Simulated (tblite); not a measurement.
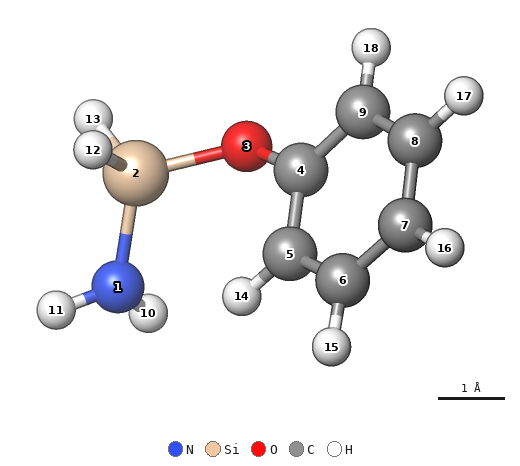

*The input geometry (ball-and-stick view, seen at a tilt; atoms are numbered from 1 in the order of the input).*

Bond lengths as drawn: C–C 1.37 to 1.40 Å, C–H 1.06 to 1.09 Å, C–O 1.37 Å, H–N 1.02 to 1.03 Å, H–Si 1.47 to 1.49 Å, N–Si 1.77 Å and O–Si 1.74 Å.

# Geometry relaxation of C₆H₉NOSi (part 1 of 4)

The run: geometry relaxation of C₆H₉NOSi, SMILES N[SiH2]Oc1ccccc1. Method and program: GFN2-xTB geometry optimisation, gas phase (tblite 0.8.0).

It belongs to a series of runs on one base structure; here: H on Si replaced by NH2.

Input:
```
{"job": {"kind": "relax", "xc": "GFN2-xTB", "basis": "xTB"}, "charge": 0, "multiplicity": 1}
N     -2.991000    -0.713200    -0.275100
Si    -2.352700     0.779100     0.425100
O     -0.886400     1.307300    -0.343200
C      0.317000     0.658400    -0.238400
C      0.284600    -0.726800    -0.271200
C      1.462900    -1.423100    -0.169400
C      2.673000    -0.772000    -0.012000
C      2.696000     0.618000     0.043500
C      1.517100     1.354000    -0.069400
H     -3.154400    -0.694800    -1.281300
H     -3.666400    -1.235700     0.299200
H     -2.069800     0.501300     1.864100
H     -3.332900     1.869400     0.406200
H     -0.656700    -1.223100    -0.405500
H      1.378100    -2.504300    -0.210300
H      3.584600    -1.352000     0.089300
H      3.639800     1.153200     0.168300
H      1.548500     2.410700    -0.031600
```

The first line tells a small driver script what to run in tblite; the rest is the geometry in Å.

Hardware: 1 CPU thread, shared host.

Launch command:
```bash
OMP_NUM_THREADS=1 python <driver script> task.json out
```

Output:
```
step      E/eV     max force
  0    -712.88461    1.699
  1    -713.00108    1.132
  2    -713.09347    0.737
  3    -713.12219    0.562
  4    -713.15839    0.509
  5    -713.17323    0.518
  6    -713.21436    0.352
  7    -713.22844    0.316
  8    -713.23920    0.297
  9    -713.24865    0.302
 10    -713.25844    0.275
 11    -713.26623    0.181
 12    -713.27126    0.142
 13    -713.27490    0.164
 14    -713.27874    0.201
 15    -713.28205    0.158
 16    -713.28489    0.158
 17    -713.28800    0.173
 18    -713.29165    0.205
 19    -713.29537    0.177
 20    -713.29871    0.127
 21    -713.30181    0.167
 22    -713.30528    0.183
 23    -713.30944    0.226
 24    -713.31301    0.165
 25    -713.31515    0.110
 26    -713.31668    0.116
 27    -713.31833    0.140
 28    -713.32041    0.147
 29    -713.32289    0.113
 30    -713.32522    0.101
 31    -713.32713    0.102
 32    -713.32876    0.111
 33    -713.33025    0.109
 34    -713.33164    0.095
 35    -713.33288    0.076
 36    -713.33393    0.081
 37    -713.33488    0.077
 38    -713.33572    0.082
 39    -713.33644    0.077
 40    -713.33702    0.069
 41    -713.33746    0.065
 42    -713.33778    0.052
 43    -713.33805    0.039
 44    -713.33828    0.039
 45    -713.33854    0.046
 46    -713.33887    0.042
 47    -713.33918    0.041
 48    -713.33942    0.042
 49    -713.33961    0.045
 50    -713.33976    0.035
 51    -713.33993    0.030
 52    -713.34013    0.036
 53    -713.34032    0.033
 54    -713.34048    0.035
 55    -713.34061    0.036
 56    -713.34076    0.035
 57    -713.34097    0.046
 58    -713.34124    0.049
 59    -713.34149    0.037
 60    -713.34168    0.038
 61    -713.34189    0.036
 62    -713.34225    0.058
 63    -713.34286    0.073
 64    -713.34373    0.076
 65    -713.34470    0.073
 66    -713.34566    0.065
 67    -713.34674    0.106
 68    -713.34826    0.133
 69    -713.34994    0.135
 70    -713.35152    0.131
 71    -713.35273    0.113
 72    -713.35366    0.053
 73    -713.35407    0.045
 74    -713.35442    0.029
 75    -713.35453    0.027
 76    -713.35464    0.028
 77    -713.35478    0.025
 78    -713.35493    0.029
 79    -713.35504    0.024
 80    -713.35511    0.020
 81    -713.35519    0.024
 82    -713.35530    0.028
 83    -713.35543    0.023
 84    -713.35554    0.025
 85    -713.35563    0.023
 86    -713.35572    0.020
 87    -713.35584    0.031
 88    -713.35603    0.040
 89    -713.35631    0.048
 90    -713.35665    0.052
 91    -713.35696    0.047
 92    -713.35732    0.053
 93    -713.35766    0.049
 94    -713.35815    0.051
 95    -713.35879    0.069
 96    -713.35993    0.082
 97    -713.36110    0.101
 98    -713.36214    0.069
 99    -713.36240    0.055
100    -713.36259    0.037
101    -713.36276    0.034
102    -713.36310    0.030
103    -713.36329    0.033
104    -713.36346    0.027
105    -713.36354    0.020
106    -713.36360    0.016
107    -713.36365    0.012
108    -713.36369    0.015
109    -713.36372    0.012
110    -713.36374    0.010
111    -713.36376    0.011
112    -713.36379    0.012
113    -713.36381    0.008
```

Trajectory as extended XYZ (Å, eV, eV/Å), 45 of the 114 frames kept, from step=0 to step=113:
```
18
Properties=species:S:1:pos:R:3:forces:R:3 step=0 energy=-712.88461
N    -2.9910   -0.7132   -0.2751    0.3720   0.7030   0.6010
Si   -2.3527    0.7791    0.4251    0.9250  -0.2640  -0.2760
O    -0.8864    1.3073   -0.3432   -1.3830  -0.2910   0.9430
C     0.3170    0.6584   -0.2384   -0.7930   0.3380   0.1450
C     0.2846   -0.7268   -0.2712    0.4250   0.2720  -0.1310
C     1.4629   -1.4231   -0.1694    0.0110  -0.6170  -0.0020
C     2.6730   -0.7720   -0.0120    0.1470   0.1840   0.1120
C     2.6960    0.6180    0.0435   -0.0530   0.0460  -0.0860
C     1.5171    1.3540   -0.0694   -0.0070  -1.2510  -0.1170
H    -3.1544   -0.6948   -1.2813   -0.2750  -0.2880   0.6200
H    -3.6664   -1.2357    0.2992    0.4310   0.4910  -0.9310
H    -2.0698    0.5013    1.8641    0.0540  -0.0890  -0.5360
H    -3.3329    1.8694    0.4062    0.4030   0.1230  -0.3580
H    -0.6567   -1.2231   -0.4055   -0.0680  -0.0790   0.0310
H     1.3781   -2.5043   -0.2103    0.3720   0.0730   0.0410
H     3.5846   -1.3520    0.0893   -0.1060   0.1780  -0.0470
H     3.6398    1.1532    0.1683   -0.3160  -0.2370  -0.0250
H     1.5485    2.4107   -0.0316   -0.1390   0.7070   0.0160
18
Properties=species:S:1:pos:R:3:forces:R:3 step=3 energy=-713.12219
N    -2.9645   -0.6773   -0.2568    0.2070  -0.0780  -0.0530
Si   -2.3210    0.7757    0.4236   -0.4020   0.2150   0.3280
O    -0.9429    1.2934   -0.2932    0.3680   0.1010   0.1200
C     0.2777    0.6680   -0.2287    0.0460  -0.1560   0.1010
C     0.2951   -0.7208   -0.2806   -0.1230  -0.0300  -0.0490
C     1.4678   -1.4348   -0.1693   -0.0030   0.0640  -0.0390
C     2.6745   -0.7727   -0.0069   -0.1390   0.0010  -0.0070
C     2.6870    0.6124    0.0371   -0.2740  -0.0040  -0.0730
C     1.5014    1.3325   -0.0758   -0.3240   0.2650  -0.0220
H    -3.1678   -0.7098   -1.2433   -0.0130   0.0040  -0.0140
H    -3.6480   -1.2104    0.2547   -0.0050   0.1200  -0.0090
H    -2.0648    0.4930    1.8342    0.1000  -0.1880   0.0070
H    -3.2992    1.8734    0.3814    0.4150   0.1000  -0.2970
H    -0.6515   -1.2251   -0.4026    0.0980  -0.0640   0.0180
H     1.4015   -2.5106   -0.2081    0.2140  -0.0660   0.0150
H     3.5829   -1.3424    0.0874    0.1410   0.0240   0.0170
H     3.6244    1.1425    0.1670   -0.1740  -0.0520  -0.0330
H     1.5387    2.4192   -0.0317   -0.1330  -0.2540  -0.0110
18
Properties=species:S:1:pos:R:3:forces:R:3 step=5 energy=-713.17323
N    -2.9409   -0.6710   -0.2548   -0.0030  -0.2030  -0.0040
Si   -2.3327    0.7873    0.4427    0.1920  -0.0820  -0.1030
O    -0.9403    1.2961   -0.2657    0.0130   0.1130   0.1130
C     0.2662    0.6620   -0.2182    0.0290  -0.1210   0.0170
C     0.2933   -0.7245   -0.2866   -0.0580  -0.0710   0.0520
C     1.4659   -1.4358   -0.1726    0.1220  -0.1610  -0.0280
C     2.6696   -0.7735   -0.0055   -0.0810   0.1300  -0.0490
C     2.6620    0.6134    0.0297    0.0920  -0.0560   0.0080
C     1.4789    1.3360   -0.0790    0.0220  -0.1650   0.0350
H    -3.1724   -0.7137   -1.2320    0.1050   0.1320  -0.2180
H    -3.6426   -1.1935    0.2402   -0.0330   0.0400   0.1870
H    -2.0556    0.4757    1.8274    0.0640  -0.1960   0.3060
H    -3.2602    1.8865    0.3506    0.0300   0.4590  -0.2380
H    -0.6447   -1.2315   -0.4006   -0.1260  -0.1610  -0.0260
H     1.4250   -2.5166   -0.2063    0.0790   0.0490  -0.0110
H     3.5895   -1.3351    0.0877   -0.0410   0.1260   0.0140
H     3.6057    1.1353    0.1638   -0.2340   0.0110  -0.0590
H     1.5248    2.4092   -0.0324   -0.1700   0.1570   0.0030
18
Properties=species:S:1:pos:R:3:forces:R:3 step=8 energy=-713.23920
N    -2.9116   -0.6837   -0.2578   -0.1150   0.1610   0.0620
Si   -2.3301    0.7916    0.4606   -0.0320  -0.0320   0.0140
O    -0.9310    1.3102   -0.2130   -0.0220  -0.1440  -0.0330
C     0.2519    0.6388   -0.2023    0.0100  -0.0510  -0.0170
C     0.2836   -0.7495   -0.2855   -0.0700  -0.0390   0.0570
C     1.4696   -1.4489   -0.1816   -0.0530   0.0080   0.0100
C     2.6585   -0.7679   -0.0115   -0.0190   0.0020  -0.0480
C     2.6332    0.6123    0.0203    0.1160   0.0780   0.0320
C     1.4531    1.3277   -0.0772    0.0010   0.0110   0.0260
H    -3.1588   -0.6979   -1.2385    0.1340   0.0910   0.0460
H    -3.6395   -1.1644    0.2479    0.0060  -0.0040   0.0350
H    -2.0386    0.4248    1.8534   -0.1550   0.0070  -0.1140
H    -3.1910    1.9635    0.2733    0.2240  -0.0740  -0.0120
H    -0.6525   -1.2656   -0.4014   -0.0310  -0.1000   0.0000
H     1.4673   -2.5262   -0.2073   -0.0640  -0.0900  -0.0580
H     3.5899   -1.3039    0.0899    0.0080   0.0240  -0.0040
H     3.5600    1.1376    0.1519    0.1960   0.2230  -0.0100
H     1.4772    2.4078   -0.0329   -0.1350  -0.0720   0.0130
18
Properties=species:S:1:pos:R:3:forces:R:3 step=10 energy=-713.25844
N    -2.9190   -0.6773   -0.2540   -0.0040   0.1520   0.0270
Si   -2.3280    0.7866    0.4631   -0.0770   0.1840   0.0900
O    -0.9292    1.3020   -0.2045    0.0510  -0.1190  -0.0840
C     0.2507    0.6276   -0.2007    0.0270  -0.0730   0.0560
C     0.2740   -0.7618   -0.2780    0.0710  -0.1060  -0.0270
C     1.4680   -1.4551   -0.1832   -0.0870   0.1100   0.0130
C     2.6543   -0.7638   -0.0186    0.0650   0.0160   0.0280
C     2.6406    0.6177    0.0219   -0.1010   0.1800  -0.0200
C     1.4506    1.3224   -0.0731   -0.0100   0.0200  -0.0030
H    -3.1395   -0.6819   -1.2408    0.0240  -0.0060   0.0920
H    -3.6392   -1.1585    0.2587   -0.0740  -0.0450  -0.0700
H    -2.0490    0.4108    1.8562   -0.1570   0.0320  -0.1120
H    -3.1562    1.9839    0.2514    0.2160  -0.1650   0.0410
H    -0.6610   -1.2863   -0.4023    0.0870   0.0080   0.0460
H     1.4706   -2.5345   -0.2135   -0.0310   0.0000  -0.0410
H     3.5882   -1.2916    0.0902    0.0400  -0.0600  -0.0360
H     3.5650    1.1607    0.1472    0.0340   0.0250  -0.0190
H     1.4504    2.4054   -0.0316   -0.0730  -0.1560   0.0200
18
Properties=species:S:1:pos:R:3:forces:R:3 step=13 energy=-713.27490
N    -2.9249   -0.6574   -0.2440   -0.0490  -0.0160   0.0290
Si   -2.3277    0.7962    0.4731    0.0760  -0.0170  -0.0300
O    -0.9256    1.2840   -0.2002    0.0140  -0.0160  -0.0760
C     0.2488    0.6089   -0.1925    0.0030  -0.0390   0.0040
C     0.2712   -0.7786   -0.2750    0.0760   0.0070  -0.0080
C     1.4701   -1.4563   -0.1830    0.1300  -0.0070   0.0070
C     2.6547   -0.7549   -0.0214    0.0460   0.0190   0.0310
C     2.6396    0.6307    0.0202    0.0010  -0.0710  -0.0130
C     1.4410    1.3155   -0.0705   -0.0210  -0.0370   0.0050
H    -3.1213   -0.6690   -1.2330   -0.0110  -0.0150  -0.0050
H    -3.6441   -1.1533    0.2561   -0.0680  -0.0160  -0.0700
H    -2.0734    0.3985    1.8514   -0.0990   0.0270   0.1220
H    -3.1026    1.9968    0.2302   -0.0550   0.1520   0.0280
H    -0.6604   -1.3062   -0.3979    0.0440  -0.0080   0.0410
H     1.4751   -2.5382   -0.2227    0.0350   0.0850  -0.0120
H     3.5896   -1.2841    0.0858    0.0120  -0.0220  -0.0480
H     3.5652    1.1808    0.1398   -0.0980  -0.0560  -0.0290
H     1.4160    2.3929   -0.0282   -0.0380   0.0290   0.0230
18
Properties=species:S:1:pos:R:3:forces:R:3 step=15 energy=-713.28205
N    -2.9314   -0.6483   -0.2374   -0.0490  -0.0350  -0.0090
Si   -2.3233    0.8029    0.4768   -0.0200  -0.0820  -0.0220
O    -0.9215    1.2733   -0.2065   -0.0680  -0.0110  -0.0120
C     0.2494    0.5966   -0.1877   -0.0220   0.0380  -0.0680
C     0.2777   -0.7882   -0.2748   -0.0080   0.0630   0.0370
C     1.4804   -1.4548   -0.1823    0.0470  -0.0670  -0.0080
C     2.6606   -0.7502   -0.0194    0.0180  -0.0380  -0.0260
C     2.6361    0.6338    0.0179    0.0490  -0.0970   0.0220
C     1.4349    1.3103   -0.0688    0.0040   0.0100   0.0190
H    -3.1140   -0.6649   -1.2290    0.0050  -0.0010  -0.0200
H    -3.6543   -1.1533    0.2480   -0.0460   0.0300  -0.0260
H    -2.0953    0.3961    1.8589   -0.0640   0.0640   0.0820
H    -3.0803    2.0134    0.2241   -0.0620   0.1410   0.0360
H    -0.6541   -1.3154   -0.3914    0.0350  -0.0500   0.0180
H     1.4805   -2.5328   -0.2284    0.0980  -0.0490   0.0000
H     3.5923   -1.2837    0.0791    0.0780   0.0080  -0.0250
H     3.5570    1.1848    0.1336    0.0140   0.0310  -0.0120
H     1.3965    2.3867   -0.0243   -0.0080   0.0480   0.0150
18
Properties=species:S:1:pos:R:3:forces:R:3 step=18 energy=-713.29165
N    -2.9495   -0.6417   -0.2324    0.0240   0.0030  -0.0480
Si   -2.3260    0.8047    0.4778   -0.1790   0.0850   0.0540
O    -0.9261    1.2566   -0.2234   -0.0530  -0.0220   0.0740
C     0.2504    0.5890   -0.1929   -0.0120   0.0240   0.0010
C     0.2892   -0.7945   -0.2695    0.0020  -0.0740   0.0040
C     1.4958   -1.4582   -0.1818   -0.0590  -0.0100  -0.0110
C     2.6742   -0.7522   -0.0210    0.0110  -0.0290  -0.0590
C     2.6389    0.6306    0.0192   -0.0360   0.0940   0.0080
C     1.4332    1.3059   -0.0641    0.0080   0.0070  -0.0110
H    -3.1054   -0.6615   -1.2284   -0.0010  -0.0100  -0.0250
H    -3.6782   -1.1533    0.2354   -0.0590   0.0590   0.0140
H    -2.1357    0.4103    1.8775   -0.0170   0.0910  -0.0820
H    -3.0675    2.0432    0.2329    0.0590  -0.0930   0.0490
H    -0.6389   -1.3307   -0.3800    0.0310  -0.0370   0.0050
H     1.4978   -2.5340   -0.2355    0.0940  -0.1140   0.0170
H     3.6082   -1.2852    0.0659    0.0600   0.0490  -0.0140
H     3.5532    1.1933    0.1254    0.0490   0.0150   0.0190
H     1.3777    2.3839   -0.0168    0.0780  -0.0370   0.0060
18
Properties=species:S:1:pos:R:3:forces:R:3 step=21 energy=-713.30181
N    -2.9637   -0.6332   -0.2304   -0.0420   0.0090  -0.0080
Si   -2.3495    0.8143    0.4862    0.0450  -0.0140  -0.0670
O    -0.9402    1.2348   -0.2205    0.0730  -0.0440   0.0870
C     0.2443    0.5777   -0.1948    0.0070  -0.1310   0.1040
C     0.3003   -0.8093   -0.2634    0.0300  -0.0660  -0.0180
C     1.5116   -1.4694   -0.1840    0.0640   0.0050  -0.0160
C     2.6876   -0.7533   -0.0318   -0.0030   0.0970  -0.0180
C     2.6368    0.6324    0.0194   -0.0050   0.0080  -0.0540
C     1.4252    1.3000   -0.0612   -0.0150  -0.0360  -0.0200
H    -3.0952   -0.6585   -1.2299    0.0130   0.0000  -0.0270
H    -3.7101   -1.1370    0.2195   -0.0390   0.0710   0.0120
H    -2.1809    0.4336    1.8879   -0.0040   0.0510  -0.0160
H    -3.0381    2.0749    0.2388   -0.0660  -0.0220   0.0140
H    -0.6198   -1.3582   -0.3667   -0.0410  -0.0330  -0.0010
H     1.5370   -2.5502   -0.2402   -0.0060   0.0750   0.0260
H     3.6332   -1.2741    0.0488   -0.0660   0.0900  -0.0280
H     3.5494    1.2045    0.1182   -0.0320  -0.0320   0.0320
H     1.3632    2.3773   -0.0077    0.0860  -0.0280  -0.0020
```

Timing: the GFN2-xTB geometry optimisation behind this (18 atoms in its input) took 0.99 s on one thread of AMD EPYC 7B13, with a peak memory of 0.18 GiB. The machine was shared, so the time is rough.
